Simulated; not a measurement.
## Single-point calculation, with input and output: Dy$_{2}$Be

- system: Dy$_{2}$Be (3 atoms in the cell)
- method: DFT, PBE, plane waves, norm-conserving potentials

The structure was made by a generator, so it may or may not be a known phase.

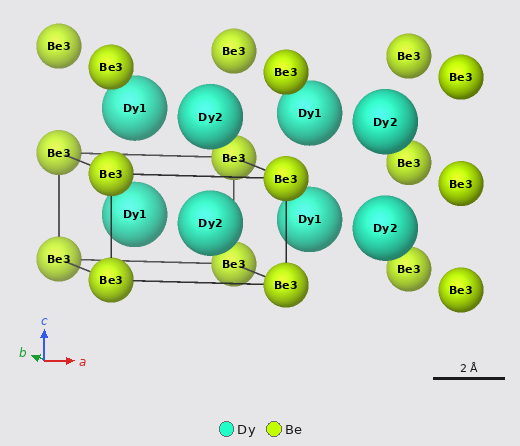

Figure 1. The structure (spheres-only view of the cell of the calculation, repeated 2 × 1 × 2, seen slightly off an axis; atoms are numbered from 1 in the order of the input). An atom can appear more than once, as a periodic image.

**The input**
```yaml
crystal:
  lattice:
    - [5.0786814291, 0.0, 0.0]
    - [-2.5393407146, 4.3982671353, 0.0]
    - [0.0, 0.0, 3.0330993067]
  atoms:
    - { symbol: Dy, position: [0.3333333333, 0.6666666667, 0.5] }
    - { symbol: Dy, position: [0.6666666667, 0.3333333333, 0.5] }
    - { symbol: Be, position: [0.0, 0.0, 0.0] }
basis:
  ecutrho_ratio: 8
kpoints:
  mp_grid: { grid: [12, 12, 16] }
hamiltonian:
  xc: pbe
  pseudopotentials: { kind: nc, accuracy: standard }
scf:
  occupations: { method: gaussian, width: 0.1 }
  n_extra_bands: 8
output:
  forces: true
  eigenvalues: true
  stress: true
```

Run on 1 thread of Intel Xeon @ 2.50GHz (Skylake/Cascade Lake), 189 GiB of memory available, shared host.

Launch command:
```bash
dft run input.yaml --threads 1 --pin off --max-ram 2560MiB --backend cpu --events-out ev --progress --plain --runs-dir out
```

**Output**
```
Error: no pseudopotential record for Dy at [file] Nothing was run.
  By this build's list the table `kind: nc`, `accuracy: standard` of `hamiltonian.pseudopotentials` has no Dy in this build's library.
Fix: take Dy from another table that serves this run, or name a record of your own for Dy alone.
  `kind`, and `accuracy` or `source` (`level` with this project's own files alone, `core` of norm-conserving files with no table named), under `hamiltonian.pseudopotentials` apply to every element of the deck. For PBE this build's library has files of Dy, which may not all serve this run, under
    kind: nc       accuracy: lanthanide_3plus (`lanthanide_3plus` for 3+ ions alone)
    kind: paw      source: dft or jth, or accuracy: standard or stringent (the limits of `source: dft`: that key's Limitations)
  To change Dy alone, name a record of the deck's `kind` under `hamiltonian.pseudopotentials.paw`, as `Dy: <path>` (`python -m dft.pseudopotential add <file.upf> <file.paw>` makes one from a UPF file).
  `python` is the interpreter of the environment that holds the engine's wheel, or a checkout's `.venv/bin/python`.
```

**Outcome**

- outcome: refused by the program
- space group (tolerance 0.01 Å): P6/mmm (191)

Settings chosen away from the usual ones: basis.ecutrho_ratio set to 8; hamiltonian.pseudopotentials set to {"kind": "nc", "accuracy": "standard"}; scf.n_extra_bands set to 8; basis.ecutwfc removed. The program refused the input: “no pseudopotential record for Dy at [file] Nothing was run. By this build's list the table `kind: nc`, `accuracy: standard` of `hamiltonian.pseudopotentials` has no Dy in this build's library. Fix: take Dy from another table that serves this run, or name a record of your own for Dy”

Timing: the run behind this (3 atoms in its input) lasted 0.06 s of wall time on one thread of Intel Xeon at 2.5 GHz (Skylake/Cascade Lake). The machine was shared with other jobs. The program was a development build.
